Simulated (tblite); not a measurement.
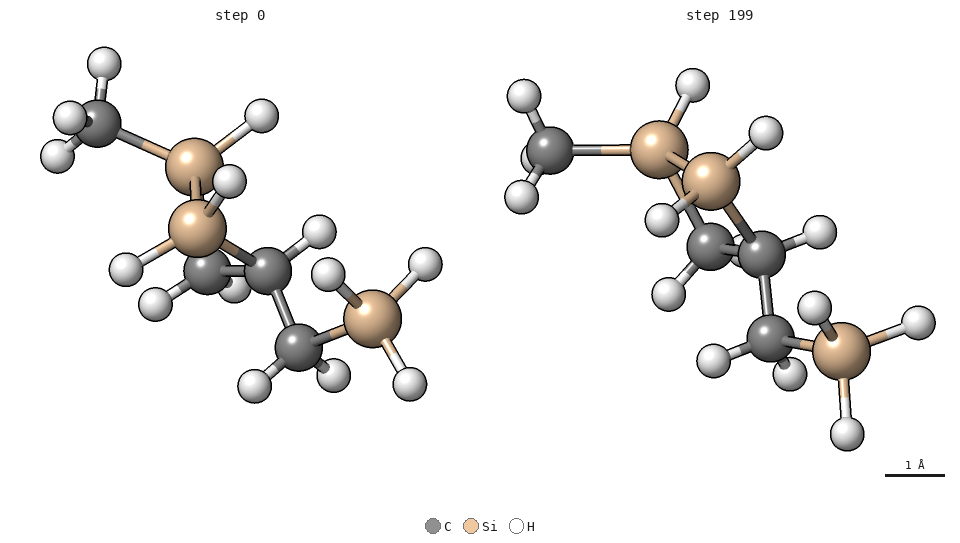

The structure of C$_{4}$H$_{14}$Si$_{3}$ before (left) and after (right) a relaxation, at one scale.

Style: ball-and-stick. Shown from a free direction.

Computed with GFN2-xTB geometry optimisation, gas phase (tblite). 

What changed between the two?

After 199 geometry steps the energy has fallen by 2.131 eV. An H atom moves most after the best rigid fit: 1.56 Å. Largest moves by element: H 1.56 Å, Si 1.00 Å, C 0.67 Å. Among the contacts that change: C–Si 2.335 → 2.685 Å, C–Si 2.362 → 2.690 Å, C–Si 1.822 → 1.925 Å, C–Si 1.837 → 1.932 Å. Bond angles that change, for instance: C–Si–Si 109.3° → 122.1°, Si–C–C 89.0° → 100.6°, H–Si–H 117.5° → 106.1°. Among other motions, torsion angles change about C–C by about 30°, Si–Si by about 25°.

The GFN2-xTB geometry optimisation behind this (21 atoms in its input) needed 2.1 s of wall time on one thread of Intel Xeon Platinum 8488C, with a peak memory of 0.18 GiB. The host was shared with other jobs, which can slow a run.
